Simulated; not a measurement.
# 2H-MoSe₂ 5 layers, 2H (AA') from above and from the side

2H-MoSe₂ 5 layers, 2H (AA'); a = 3.278 Å in the plane. This is the relaxed structure, by PBE with D3(BJ) dispersion.

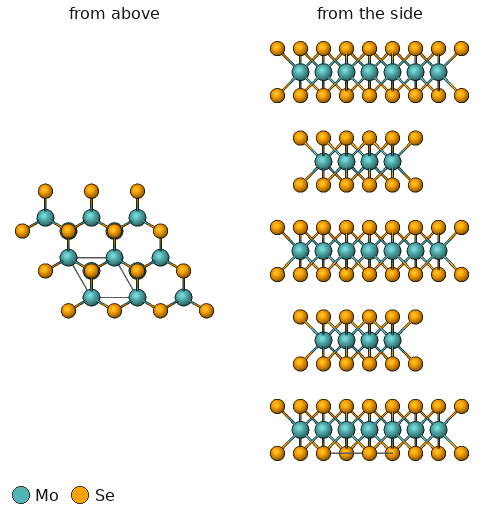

Five layers lie on one another. The gap between them, from the highest nuclei of one to the lowest of the next, measures 3.02 or 3.03 Å, and no bonds cross it. The closest atoms on its two sides are 3.57 Å apart. Around each Mo lie six Se, at the corners of a trigonal prism, 2.53 Å away. Seen from above, the lower neighbours of Mo hide right under the upper ones, as in any trigonal prism that stands upright.

Run time: 26 min on 4 threads of Arm Neoverse V1, shared host (cell relaxation, PBE-D3(BJ), MoSe2, 15 atoms, k-mesh 12×12×1, cutoff 420 eV).
